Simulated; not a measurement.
# BeH2: a closer look at a trial structure

Aim: for this structure of BeH2, get its elastic tensor, get the carriers' masses and see how the gap depends on the functional.

Computed with an electronic-structure code (DFT PBE, scalar-relativistic, plane waves, PAW, unless a step names another level, unless a step's input says otherwise).

1 further run of the same task is left out (it didn't finish).

### 1 Starting point

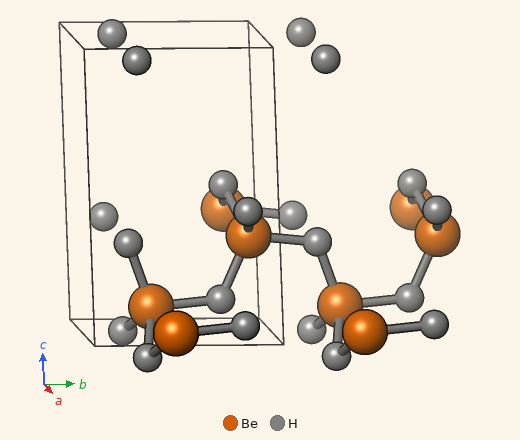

Start, viewed slightly off an axis; beryllium orange, hydrogen grey. 2×2×1 cells are drawn.

Coordinates:

```xyz
6
Lattice="2.4175 0.0023 -0.0050 -0.0041 3.9212 0.0349 -1.0275 -0.3000 5.9441" Properties=species:S:1:pos:R:3 pbc="T T T"
Be   -0.2581    3.1355    2.2493
Be    2.1574    1.1906    0.7577
H    -0.2567    0.6484    2.0810
H    -0.0802    0.5959    5.9239
H     2.1566    2.6220    0.9165
H     0.9526    2.8283    3.0213
```

The cell was relaxed beforehand at this level, from a generated guess; it is a trial structure. At a tolerance of 0.02 Å it has space group P1 (No. 1); it has 9.39 Å³/atom, an uncorrected energy of -0.02 eV/atom over the elements and, on its mesh, gap 4.18 eV.

### 2 Strained cells: the elastic tensor

Input file input.yaml:

```yaml
crystal:
  lattice:
    - [2.4175854402, 0.0026350276, -0.0159364502]
    - [-0.0035965641, 3.9183058581, 0.0869193792]
    - [-1.0544580383, -0.2213722113, 5.9815231962]
  atoms:
    - { symbol: Be, position: [0.0556151181, 0.823061215, 0.3728733623] }
    - { symbol: Be, position: [0.9443916718, 0.3175773785, 0.1271407268] }
    - { symbol: H, position: [0.0446173772, 0.1882462236, 0.348586843] }
    - { symbol: H, position: [0.3855224751, 0.2380254674, 0.9970634574] }
    - { symbol: H, position: [0.9553738387, 0.6838446825, 0.1514133172] }
    - { symbol: H, position: [0.6144795191, 0.749245033, 0.5029222932] }
basis:
  ecutwfc: 420
kpoints:
  mp_grid: { grid: [12, 6, 4] }
hamiltonian:
  xc: pbe
scf:
  occupations: { method: fixed }
output:
  forces: true
  stress: true
  eigenvalues: true
  polarization: {}
elastic:
  mode: relaxed_ion
  stencil: two_point
```

Command:

```console
$ dft run input.yaml --threads 1 --pin off --max-ram 2560MiB --backend cpu --events-out ev --progress --plain --runs-dir out
```

Log:

```text
Warning: RAYON_NUM_THREADS=1 ignored (pool sized by the plan → 1); use --threads N
Engine: dft, x86_64-unknown-linux-gnu
Pseudopotentials: kind: paw
Pseudopotential: Be, paw, valence charge 2, recommended cutoff 420 eV (normal), Be.paw
Pseudopotential: H, paw, valence charge 1, recommended cutoff 420 eV (normal), H.paw
Functional definition: PBE
  parameter kappa = 0.804
  parameter beta = 0.06672455060314922
  exchange = pbe_x(kappa = kappa, mu = beta*pi^2/3)
  correlation = pbe_c(beta = beta)
Crystal: 6 atoms, lattice volume = 56.642 Å³
Basis set: ecut = 420 eV, 1103 PW (Γ), exchange–correlation on 36×54×90 points (8 copies of the dense FFT grid, shifted against one another)
Bands: 10, of which v1, the nominal top of the filled ones, is band 4 counted from 1 (3 counted from 0)
Symmetry: 1 space group operations
Space group: P1 (ITA 1), of the structure as read, at distance tolerance 3.8e-5 Å
k-points: 148 of 288 (time reversal used)
Non-local potential: Be, projectors of the file, l = 0: 2, l = 1: 2, l = 2: 1
Non-local potential: H, projectors of the file, l = 0: 2, l = 1: 1
PAW form: soft (Blöchl's): semilocal exchange-correlation on the pseudo side does not see the compensation charge
PAW one-centre angular grid: Be, 110 points (default); XC on 64 Gauss nodes
PAW one-centre angular grid: H, 110 points (default); XC on 64 Gauss nodes
Initial density: superposition of atomic densities (neutral atoms: chi_scale 0, normalization atom), corrected by the library's trained network
Initial wavefunctions: pseudopotential atomic-orbital guess
Functional: x = pbe(κ = 0.804, μ = 0.2195149727645171), c = pbe(β = 0.06672455060314922)
SCF iter   1: F=—  HF=-249.152654 eV  |F-HF|=—  |Δ(HF+E_count)|=         —  Δρ=3.66e-3  dr2=2.56e-2  ethr=1.77e-3  ⟨swp⟩=5.0  Hψ=9482  notcnv=0  defer=592
preconditioner: auto → none  [insulator: Δε(μ)=4.196 eV  Ē_g=11.588 eV  n_scr=8 (ndim 8)  ℏωp=14.0 eV  f_vac=0.166  ε∞_Penn≈2.5]
SCF iter   2: F=—  HF=-249.141154 eV  |F-HF|=—  |Δ(HF+E_count)|=   1.15e-2  Δρ=1.71e-3  dr2=1.85e-3  ethr=3.21e-4  ⟨swp⟩=2.0  Hψ=2936  notcnv=0  defer=592
SCF iter   3: F=—  HF=-249.140943 eV  |F-HF|=—  |Δ(HF+E_count)|=   2.11e-4  Δρ=5.95e-4  dr2=1.82e-4  ethr=2.31e-5  ⟨swp⟩=2.7  Hψ=2030  notcnv=0  defer=592
SCF iter   4: F=—  HF=-249.141034 eV  |F-HF|=—  |Δ(HF+E_count)|=   9.17e-5  Δρ=1.32e-4  dr2=6.69e-6  ethr=2.28e-6  ⟨swp⟩=2.9  Hψ=2073  notcnv=0  defer=592
SCF iter   5: F=—  HF=-249.140956 eV  |F-HF|=—  |Δ(HF+E_count)|=   7.85e-5  Δρ=1.30e-5  dr2=6.14e-8  ethr=8.36e-8  ⟨swp⟩=2.6  Hψ=1941  notcnv=0  defer=393
SCF iter   6: F=—  HF=-249.140956 eV  |F-HF|=—  |Δ(HF+E_count)|=   1.14e-7  Δρ=2.36e-6  dr2=3.90e-9  ethr=7.68e-10  ⟨swp⟩=2.5  Hψ=1797  notcnv=0  defer=244
SCF iter   7: F=—  HF=-249.140956 eV  |F-HF|=—  |Δ(HF+E_count)|=   1.34e-9  Δρ=8.09e-7  dr2=5.32e-10  ethr=4.87e-11  ⟨swp⟩=2.4  Hψ=1822  notcnv=0  defer=244
SCF iter   8: F=—  HF=-249.140956 eV  |F-HF|=—  |Δ(HF+E_count)|=  6.70e-11  Δρ=1.92e-7  dr2=1.90e-11  ethr=6.64e-12  ⟨swp⟩=2.4  Hψ=1841  notcnv=0  defer=244
SCF iter   9: F=—  HF=-249.140956 eV  |F-HF|=—  |Δ(HF+E_count)|=  1.23e-11  Δρ=3.41e-8  dr2=6.18e-13  ethr=2.37e-13 (applied; sched 1.00e-12)  ⟨swp⟩=2.3  Hψ=1805  notcnv=0  defer=244
SCF iter  10: F=-249.140956 eV  HF=-249.140956 eV  |F-HF|=5.68e-14  |Δ(HF+E_count)|=  4.55e-13  Δρ=3.81e-9  dr2=4.63e-15  ethr=1.00e-12  ⟨swp⟩=9.6  Hψ=7708  notcnv=0
SCF 1 converged in 10 iterations: F = -249.140956 eV  dr2 = 4.63e-15
relax step   1: F+E_penalty+E_count = -249.14095564 eV  Δ(F+E_penalty+E_count) = +0.000e0 eV  max|allowed force component| = 8.501e-4 eV/Å  Δτ_max = 0.0000 Å  (10 SCF iters, accepted)
Initial density: handed on by an earlier stage of this run
Initial wavefunctions: pseudopotential atomic-orbital guess (no wavefunctions were taken with the density)
iter 1 solved again at ethr=6.98e-8 eV; its pass at ethr=3.10e-3 eV (dr2=5.59e-6 eV) is discarded
SCF iter   1: F=—  HF=-249.141042 eV  |F-HF|=—  |Δ(HF+E_count)|=         —  Δρ=6.87e-5  dr2=2.88e-6  ethr=6.98e-8  ⟨swp⟩=3.2  Hψ=13388  notcnv=0  defer=592
preconditioner: auto → none  [insulator: Δε(μ)=4.178 eV  Ē_g=11.657 eV  n_scr=8 (ndim 8)  ℏωp=14.0 eV  f_vac=0.129  ε∞_Penn≈2.4]
SCF iter   2: F=—  HF=-249.140956 eV  |F-HF|=—  |Δ(HF+E_count)|=   8.61e-5  Δρ=2.61e-5  dr2=2.01e-7  ethr=3.60e-8  ⟨swp⟩=2.4  Hψ=1767  notcnv=0  defer=588
SCF iter   3: F=—  HF=-249.140956 eV  |F-HF|=—  |Δ(HF+E_count)|=   1.25e-7  Δρ=8.68e-6  dr2=1.60e-8  ethr=2.51e-9  ⟨swp⟩=1.6  Hψ=1547  notcnv=0  defer=251
SCF iter   4: F=—  HF=-249.140956 eV  |F-HF|=—  |Δ(HF+E_count)|=   1.54e-9  Δρ=1.71e-6  dr2=6.03e-10  ethr=2.00e-10  ⟨swp⟩=1.9  Hψ=1602  notcnv=0  defer=251
SCF iter   5: F=—  HF=-249.140956 eV  |F-HF|=—  |Δ(HF+E_count)|=  2.27e-10  Δρ=2.85e-7  dr2=4.44e-11  ethr=7.54e-12  ⟨swp⟩=2.1  Hψ=1767  notcnv=0  defer=251
SCF iter   6: F=—  HF=-249.140956 eV  |F-HF|=—  |Δ(HF+E_count)|=  4.77e-12  Δρ=6.19e-8  dr2=1.81e-12  ethr=5.55e-13 (applied; sched 1.00e-12)  ⟨swp⟩=2.5  Hψ=1750  notcnv=0  defer=251
SCF iter   7: F=-249.140956 eV  HF=-249.140956 eV  |F-HF|=5.68e-14  |Δ(HF+E_count)|=  1.14e-13  Δρ=9.72e-9  dr2=4.25e-14  ethr=1.00e-12  ⟨swp⟩=2.9  Hψ=4815  notcnv=0
SCF 2 converged in 7 iterations: F = -249.140956 eV  dr2 = 4.25e-14
relax step   2: F+E_penalty+E_count = -249.14095589 eV  Δ(F+E_penalty+E_count) = -2.545e-7 eV  max|allowed force component| = 5.162e-4 eV/Å  Δτ_max = 0.0003 Å  (7 SCF iters, accepted)
Initial wavefunctions: those handed on with the density
iter 1 solved again at ethr=2.32e-10 eV; its pass at ethr=3.10e-3 eV (dr2=1.85e-8 eV) is discarded
SCF iter   1: F=—  HF=-249.141041 eV  |F-HF|=—  |Δ(HF+E_count)|=         —  Δρ=7.47e-6  dr2=2.10e-8  ethr=2.32e-10  ⟨swp⟩=2.3  Hψ=9370  notcnv=0  defer=244
preconditioner: auto → none  [insulator: Δε(μ)=4.179 eV  Ē_g=11.656 eV  n_scr=8 (ndim 8)  ℏωp=14.0 eV  f_vac=0.129  ε∞_Penn≈2.4]
SCF iter   2: F=—  HF=-249.140956 eV  |F-HF|=—  |Δ(HF+E_count)|=   8.52e-5  Δρ=3.41e-6  dr2=5.83e-9  ethr=2.32e-10  ⟨swp⟩=3.1  Hψ=2156  notcnv=0  defer=244
SCF iter   3: F=—  HF=-249.140956 eV  |F-HF|=—  |Δ(HF+E_count)|=  9.65e-10  Δρ=1.65e-6  dr2=6.71e-10  ethr=7.29e-11  ⟨swp⟩=2.0  Hψ=1674  notcnv=0  defer=244
SCF iter   4: F=—  HF=-249.140956 eV  |F-HF|=—  |Δ(HF+E_count)|=  2.28e-10  Δρ=3.00e-7  dr2=3.15e-11  ethr=8.38e-12  ⟨swp⟩=2.0  Hψ=1821  notcnv=0  defer=244
SCF iter   5: F=—  HF=-249.140956 eV  |F-HF|=—  |Δ(HF+E_count)|=  5.66e-12  Δρ=5.59e-8  dr2=2.56e-12  ethr=3.93e-13 (applied; sched 1.00e-12)  ⟨swp⟩=2.3  Hψ=1773  notcnv=0  defer=244
SCF iter   6: F=-249.140956 eV  HF=-249.140956 eV  |F-HF|=5.68e-14  |Δ(HF+E_count)|=  3.41e-13  Δρ=1.40e-8  dr2=5.81e-14  ethr=1.00e-12  ⟨swp⟩=3.1  Hψ=4950  notcnv=0
SCF 3 converged in 6 iterations: F = -249.140956 eV  dr2 = 5.81e-14
relax step   3: F+E_penalty+E_count = -249.14095592 eV  Δ(F+E_penalty+E_count) = -2.516e-8 eV  max|allowed force component| = 1.794e-4 eV/Å  Δτ_max = 0.0001 Å  (6 SCF iters, accepted)
[... from here on, the SCF cycles and remarks between the steps are left out ...]
relax step   4: F+E_penalty+E_count = -249.14095592 eV  Δ(F+E_penalty+E_count) = -2.746e-9 eV  max|allowed force component| = 8.227e-6 eV/Å  Δτ_max = 0.0000 Å  (6 SCF iters, accepted)
relax step   1: F+E_penalty+E_count = -249.14085028 eV  Δ(F+E_penalty+E_count) = +0.000e0 eV  max|allowed force component| = 1.094e-2 eV/Å  Δτ_max = 0.0000 Å  (8 SCF iters, accepted)
relax step   2: F+E_penalty+E_count = -249.14086857 eV  Δ(F+E_penalty+E_count) = -1.829e-5 eV  max|allowed force component| = 4.796e-3 eV/Å  Δτ_max = 0.0012 Å  (7 SCF iters, accepted)
relax step   3: F+E_penalty+E_count = -249.14087141 eV  Δ(F+E_penalty+E_count) = -2.835e-6 eV  max|allowed force component| = 1.246e-4 eV/Å  Δτ_max = 0.0005 Å  (7 SCF iters, accepted)
relax step   4: F+E_penalty+E_count = -249.14087141 eV  Δ(F+E_penalty+E_count) = -3.675e-9 eV  max|allowed force component| = 4.427e-5 eV/Å  Δτ_max = 0.0000 Å  (7 SCF iters, accepted)
relax step   1: F+E_penalty+E_count = -249.14084995 eV  Δ(F+E_penalty+E_count) = +0.000e0 eV  max|allowed force component| = 1.082e-2 eV/Å  Δτ_max = 0.0000 Å  (8 SCF iters, accepted)
relax step   2: F+E_penalty+E_count = -249.14086817 eV  Δ(F+E_penalty+E_count) = -1.822e-5 eV  max|allowed force component| = 4.681e-3 eV/Å  Δτ_max = 0.0013 Å  (7 SCF iters, accepted)
relax step   3: F+E_penalty+E_count = -249.14087089 eV  Δ(F+E_penalty+E_count) = -2.719e-6 eV  max|allowed force component| = 1.284e-4 eV/Å  Δτ_max = 0.0005 Å  (7 SCF iters, accepted)
relax step   4: F+E_penalty+E_count = -249.14087090 eV  Δ(F+E_penalty+E_count) = -3.987e-9 eV  max|allowed force component| = 4.540e-5 eV/Å  Δτ_max = 0.0000 Å  (7 SCF iters, accepted)
relax step   1: F+E_penalty+E_count = -249.14087173 eV  Δ(F+E_penalty+E_count) = +0.000e0 eV  max|allowed force component| = 1.919e-2 eV/Å  Δτ_max = 0.0000 Å  (8 SCF iters, accepted)
relax step   2: F+E_penalty+E_count = -249.14091261 eV  Δ(F+E_penalty+E_count) = -4.088e-5 eV  max|allowed force component| = 9.053e-3 eV/Å  Δτ_max = 0.0012 Å  (8 SCF iters, accepted)
relax step   3: F+E_penalty+E_count = -249.14092716 eV  Δ(F+E_penalty+E_count) = -1.455e-5 eV  max|allowed force component| = 1.615e-3 eV/Å  Δτ_max = 0.0012 Å  (8 SCF iters, accepted)
relax step   4: F+E_penalty+E_count = -249.14092795 eV  Δ(F+E_penalty+E_count) = -7.835e-7 eV  max|allowed force component| = 8.793e-4 eV/Å  Δτ_max = 0.0004 Å  (7 SCF iters, accepted)
relax step   5: F+E_penalty+E_count = -249.14092801 eV  Δ(F+E_penalty+E_count) = -5.747e-8 eV  max|allowed force component| = 2.603e-5 eV/Å  Δτ_max = 0.0001 Å  (6 SCF iters, accepted)
relax step   1: F+E_penalty+E_count = -249.14086551 eV  Δ(F+E_penalty+E_count) = +0.000e0 eV  max|allowed force component| = 1.892e-2 eV/Å  Δτ_max = 0.0000 Å  (8 SCF iters, accepted)
relax step   2: F+E_penalty+E_count = -249.14090616 eV  Δ(F+E_penalty+E_count) = -4.065e-5 eV  max|allowed force component| = 8.883e-3 eV/Å  Δτ_max = 0.0012 Å  (8 SCF iters, accepted)
relax step   3: F+E_penalty+E_count = -249.14092050 eV  Δ(F+E_penalty+E_count) = -1.434e-5 eV  max|allowed force component| = 1.499e-3 eV/Å  Δτ_max = 0.0012 Å  (8 SCF iters, accepted)
relax step   4: F+E_penalty+E_count = -249.14092127 eV  Δ(F+E_penalty+E_count) = -7.616e-7 eV  max|allowed force component| = 8.350e-4 eV/Å  Δτ_max = 0.0004 Å  (7 SCF iters, accepted)
SCF iter   1: F=—  HF=-249.141009 eV  |F-HF|=—  |Δ(HF+E_count)|=         —  Δρ=6.86e-6  dr2=2.13e-8  ethr=7.26e-10  ⟨swp⟩=5.3  Hψ=8411  notcnv=0  defer=244
SCF iter   2: F=—  HF=-249.140921 eV  |F-HF|=—  |Δ(HF+E_count)|=   8.76e-5  Δρ=3.03e-6  dr2=5.95e-9  ethr=2.66e-10  ⟨swp⟩=2.5  Hψ=3382  notcnv=0  defer=244
SCF iter   3: F=—  HF=-249.140921 eV  |F-HF|=—  |Δ(HF+E_count)|=  8.90e-10  Δρ=1.58e-6  dr2=8.68e-10  ethr=7.44e-11  ⟨swp⟩=1.9  Hψ=1646  notcnv=0  defer=244
SCF iter   4: F=—  HF=-249.140921 eV  |F-HF|=—  |Δ(HF+E_count)|=  3.11e-10  Δρ=2.58e-7  dr2=3.75e-11  ethr=1.08e-11  ⟨swp⟩=2.0  Hψ=1830  notcnv=0  defer=244
SCF iter   5: F=—  HF=-249.140921 eV  |F-HF|=—  |Δ(HF+E_count)|=  1.99e-13  Δρ=7.25e-8  dr2=4.86e-12  ethr=4.69e-13 (applied; sched 1.00e-12)  ⟨swp⟩=2.4  Hψ=1764  notcnv=0  defer=244
SCF iter   6: F=—  HF=-249.140921 eV  |F-HF|=—  |Δ(HF+E_count)|=  9.09e-13  Δρ=2.35e-8  dr2=1.91e-13  ethr=6.07e-14 (applied; sched 1.00e-12)  ⟨swp⟩=2.2  Hψ=1723  notcnv=0  defer=244
SCF iter   7: F=-249.140921 eV  HF=-249.140921 eV  |F-HF|=0.00e0  |Δ(HF+E_count)|=  8.53e-14  Δρ=5.95e-9  dr2=1.45e-14  ethr=1.00e-12  ⟨swp⟩=4.0  Hψ=3832  notcnv=0
SCF 26 converged in 7 iterations: F = -249.140921 eV  dr2 = 1.45e-14
relax step   5: F+E_penalty+E_count = -249.14092132 eV  Δ(F+E_penalty+E_count) = -5.051e-8 eV  max|allowed force component| = 1.891e-5 eV/Å  Δτ_max = 0.0001 Å  (7 SCF iters, accepted)
iter 1 solved again at ethr=6.68e-11 eV; its pass at ethr=3.10e-3 eV (dr2=5.35e-9 eV) is discarded
SCF iter   1: F=—  HF=-249.141009 eV  |F-HF|=—  |Δ(HF+E_count)|=         —  Δρ=3.66e-6  dr2=5.90e-9  ethr=6.68e-11  ⟨swp⟩=2.2  Hψ=9391  notcnv=0  defer=244
SCF iter   2: F=—  HF=-249.140921 eV  |F-HF|=—  |Δ(HF+E_count)|=   8.76e-5  Δρ=2.32e-6  dr2=4.31e-9  ethr=6.68e-11  ⟨swp⟩=3.4  Hψ=2476  notcnv=0  defer=244
SCF iter   3: F=—  HF=-249.140921 eV  |F-HF|=—  |Δ(HF+E_count)|=  7.71e-10  Δρ=1.37e-6  dr2=1.11e-9  ethr=5.39e-11  ⟨swp⟩=1.1  Hψ=1290  notcnv=0  defer=244
SCF iter   4: F=—  HF=-249.140921 eV  |F-HF|=—  |Δ(HF+E_count)|=  6.72e-11  Δρ=8.14e-7  dr2=2.94e-10  ethr=1.39e-11  ⟨swp⟩=1.3  Hψ=1412  notcnv=0  defer=244
SCF iter   5: F=—  HF=-249.140921 eV  |F-HF|=—  |Δ(HF+E_count)|=  2.50e-11  Δρ=6.56e-7  dr2=1.89e-10  ethr=3.68e-12  ⟨swp⟩=1.0  Hψ=1236  notcnv=0  defer=244
SCF iter   6: F=—  HF=-249.140921 eV  |F-HF|=—  |Δ(HF+E_count)|=  2.62e-11  Δρ=4.43e-7  dr2=8.74e-11  ethr=2.36e-12  ⟨swp⟩=1.0  Hψ=1236  notcnv=0  defer=244
SCF iter   7: F=—  HF=-249.140921 eV  |F-HF|=—  |Δ(HF+E_count)|=  1.62e-11  Δρ=1.97e-7  dr2=1.73e-11  ethr=1.09e-12  ⟨swp⟩=1.3  Hψ=1360  notcnv=0  defer=244
SCF iter   8: F=—  HF=-249.140921 eV  |F-HF|=—  |Δ(HF+E_count)|=  3.58e-12  Δρ=7.71e-8  dr2=2.59e-12  ethr=2.16e-13 (applied; sched 1.00e-12)  ⟨swp⟩=1.7  Hψ=1586  notcnv=0  defer=244
SCF iter   9: F=—  HF=-249.140921 eV  |F-HF|=—  |Δ(HF+E_count)|=  3.41e-13  Δρ=2.98e-8  dr2=3.91e-13  ethr=3.23e-14 (applied; sched 1.00e-12)  ⟨swp⟩=1.7  Hψ=1518  notcnv=0  defer=244
SCF iter  10: F=-249.140921 eV  HF=-249.140921 eV  |F-HF|=2.84e-14  |Δ(HF+E_count)|=  3.13e-13  Δρ=2.70e-10  dr2=7.74e-17  ethr=1.00e-12  ⟨swp⟩=2.5  Hψ=4661  notcnv=0
SCF 27 converged in 10 iterations: F = -249.140921 eV  dr2 = 7.74e-17
NSCF: frozen V_eff on 149 k-points
iter 1 solved again at ethr=1.47e-6 eV; its pass at ethr=3.10e-3 eV (dr2=1.17e-4 eV) is discarded
SCF iter   1: F=—  HF=-249.140995 eV  |F-HF|=—  |Δ(HF+E_count)|=         —  Δρ=3.01e-4  dr2=8.88e-5  ethr=1.47e-6  ⟨swp⟩=2.3  Hψ=12919  notcnv=0  defer=592
preconditioner: auto → none  [insulator: Δε(μ)=4.180 eV  Ē_g=11.665 eV  n_scr=8 (ndim 8)  ℏωp=14.0 eV  f_vac=0.129  ε∞_Penn≈2.4]
Step cancelled. What follows is not a result of the run: it is the report of the last solve that finished, which converged after 10 SCF iterations.
Free energy (F): -249.140921 eV
Harris-Foulkes:  -249.140921 eV  (|F-HF|=2.84e-14)
Internal energy: -249.140921 eV  (E = F + TS)
E sigma→0 (E₀):  -249.140921 eV
Fermi energy:    -1.794561 eV
--- Per-component energies (eV) ---
  E_band       = -38.339434
  E_kinetic    = 95.298264
  E_local      = -162.433626  (includes V_loc(G=0)·N_el)
  E_nonlocal   = 15.582436
  E_hartree    = 52.815364
  E_xc         = -74.656153
  E_vxc        = -86.787058  (∫ρ·V_xc dr)
  E_paw        = -121.352967  (= ΣΔE_a)
  E_vpaw       = -5.624801  (= ΣTr[D̂ρ^β])
  E_aug_tail   = -0.005377  (compensation charges beyond the density's cutoff)
  E_ewald      = -54.388863
  E_smearing   = -0.000000  (= −TS)
  E_closure    = -0.000000  (closes the sum)
  Σ components = -249.140921   (vs F -249.140921, Δ=0.00e0)
--- Forces (eV/Å), atoms counted from 1 ---
  atom   1  Be     0.00000014    -0.00000869     0.00001067
  atom   2  Be     0.00000017    -0.00001613     0.00000105
  atom   3  H      0.00000029     0.00000278    -0.00000680
  atom   4  H     -0.00000007     0.00000831     0.00000287
  atom   5  H      0.00000042     0.00000802     0.00001126
  atom   6  H     -0.00000094     0.00000254    -0.00001891
  max |Σ_I F_I| component: 3.17e-6 eV/Å
--- Stress (GPa, compression-positive) ---
        0.000882      -0.000651      -0.003164
       -0.000650      -0.079414       0.004277
       -0.003167       0.004281       0.002123
  P = ⅓ Tr σ = -0.0255 GPa (-0.255 kbar)
End of that report.
Error: SIGTERM received: cancelled by the caller after 1 completed SCF iterations
```

Run time: 6.3 min. Hardware: 1 thread of Intel Xeon at 2.50GHz (Skylake/Cascade Lake), shared host.

The run hit its time limit, so its numbers aren't used.

### 3 Band edges anywhere in the zone

Input file input.yaml:

```yaml
crystal:
  lattice:
    - [2.4174902433, 0.0023228656, -0.004997219]
    - [-0.004055303, 3.9212421369, 0.0348795074]
    - [-1.0274836961, -0.3000005766, 5.9440517982]
  atoms:
    - { symbol: Be, position: [0.0534182084, 0.8281687873, 0.3735968364] }
    - { symbol: Be, position: [0.9466719609, 0.3127375592, 0.1264331157] }
    - { symbol: H, position: [0.0424597429, 0.1920314311, 0.3490139026] }
    - { symbol: H, position: [0.3903556019, 0.2279095521, 0.9955953154] }
    - { symbol: H, position: [0.9574030202, 0.679639986, 0.1510089982] }
    - { symbol: H, position: [0.6096914656, 0.7595126843, 0.5043518316] }
basis:
  ecutwfc: 420
kpoints:
  mp_grid: { grid: [10, 6, 4] }
  band_path: { path: [VBM, CBM], npoints: 2 }
hamiltonian:
  xc: pbe
scf:
  occupations: { method: gaussian, width: 0.02 }
output:
  forces: false
  stress: false
  eigenvalues: true
checkpoint:
  read: start.run
  write: ck
  compress: false
  write_wavefunctions: false
  write_every: 100000
```

Command:

```console
$ dft run input.yaml --threads 1 --pin off --max-ram 2560MiB --backend cpu --events-out ev --progress --plain --runs-dir out
```

Log, cut to the lines that bear on the results:

```text
Warning: checkpoint.read: basis.xc_grid differs: saved 2, current 1 (points along each axis for each point of the dense box; where the key is left out runs that use forces, runs that use the stress, dielectric runs by a finite field, finite-displacement phonons, runs of [...]
Warning: RAYON_NUM_THREADS=1 ignored (pool sized by the plan → 1); use --threads N
[...]
[... 4 set-up lines as earlier in the session ...]
[...]
Crystal: 6 atoms, lattice volume = 56.352 Å³
Basis set: ecut = 420 eV, 1097 PW (Γ)
Bands: 10, of which v1, the nominal top of the filled ones, is band 4 counted from 1 (3 counted from 0)
[... 2 set-up lines as earlier in the session ...]
k-points: 124 of 240 (time reversal used)
[...]
SCF iter   1: F=—  HF=-249.140857 eV  |F-HF|=—  |Δ(HF+E_count)|=         —  Δρ=3.52e-6  dr2=6.30e-9  ethr=8.50e-7  ⟨swp⟩=2.6  Hψ=12947  notcnv=0
[...]
SCF iter   2: F=-249.140857 eV  HF=-249.140857 eV  |F-HF|=9.80e-10  |Δ(HF+E_count)|=   9.83e-8  Δρ=1.64e-6  dr2=6.07e-10  ethr=7.88e-11  ⟨swp⟩=4.4  Hψ=4579  notcnv=0
[...]
NSCF: frozen V_eff on 112 k-points
NSCF: frozen V_eff on 112 k-points
NSCF: frozen V_eff on 112 k-points
NSCF: frozen V_eff on 81 k-points
NSCF: frozen V_eff on 26 k-points
NSCF: frozen V_eff on 14 k-points
NSCF: frozen V_eff on 14 k-points
NSCF: frozen V_eff on 14 k-points
NSCF: frozen V_eff on 7 k-points
NSCF: frozen V_eff on 3 k-points
SCF converged after 2 iterations
Free energy (F): -249.140857 eV
[...]
E sigma→0 (E₀):  -249.140857 eV
Fermi energy:    0.335750 eV
[...]
--- Band table (eV; the first three rows and the last of 124) ---
  k-point 0: bands = ["-9.2394", "-5.8545", "-3.5576", "-3.4786", "2.4259", "3.8976", "6.3604", "8.5104", "10.7131", "11.6209"]
[...]
```

Wall time 26 s (1 thread of Intel Xeon at 2.50GHz (Skylake/Cascade Lake), shared host); peak memory 0.38 GiB.

start.run is the saved state of the run that this one goes on from.

(Continued in part 2 of 2.)
